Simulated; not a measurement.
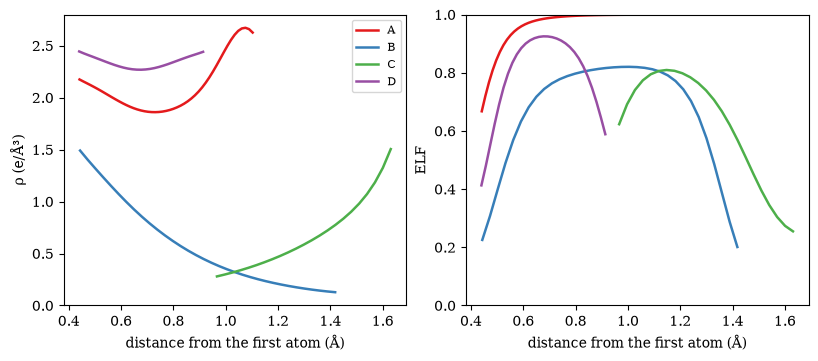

Figure. C2H4ILi. Electron density and ELF along straight lines between neighbouring atoms. The curves leave out the atomic cores.

Geometry: PBE-D3(BJ)/def2-SVP; core potentials replace the inner electrons of I.

Theory: isolated molecule in a Gaussian basis; Kohn-Sham density functional theory, functional PBE0.

```xyz
8

C     1.2163    0.5409   -0.3104
C     2.4165    0.8285   -0.8645
I     0.1411    3.2736    2.1058
Li    1.9069    2.6158    0.5949
H     0.2675    0.8599   -0.7726
H     1.1274   -0.0357    0.6252
H     2.4954    1.3710   -1.8230
H     3.3603    0.4701   -0.4172
```

**Which curve belongs to which contact (C–C, C–H, C–Li and Li–I)? The first atom named is at distance zero.**

Curve A: C–H (1.10 Å): ρ at the midpoint is about 2 e/Å³; the ELF climbs to about 1 towards the hydrogen, as it does in any bond to H (a covalent bond by its length). Curve B: C–Li (2.36 Å): ρ at the midpoint is about 0.22 e/Å³; the ELF peaks at about 0.80 in the valence shell of C, 1.0 Å from its nucleus, and is about 0.75 at the midpoint. Curve C: Li–I (2.42 Å): the density is about 0.48 e/Å³ at the midpoint; the ELF peaks at about 0.80 in the valence shell of I, 1.3 Å from its nucleus, and falls to about 0.10 next to Li (a largely ionic contact). Curve D: C–C (1.35 Å): the density is about 2.3 e/Å³ at the midpoint; the ELF peaks at about 0.95 between the atoms; localised, covalent bonding.

Timing: the run behind this (8 atoms in its input) took 4.5 s of wall time on 2 threads of Arm Neoverse V2. Launch command: `dft run input.yaml --threads 2 --pin off --max-ram 4350MiB --events-out events.jsonl --progress --plain --runs-dir runs`. The host was shared with other jobs. The program was a development build.
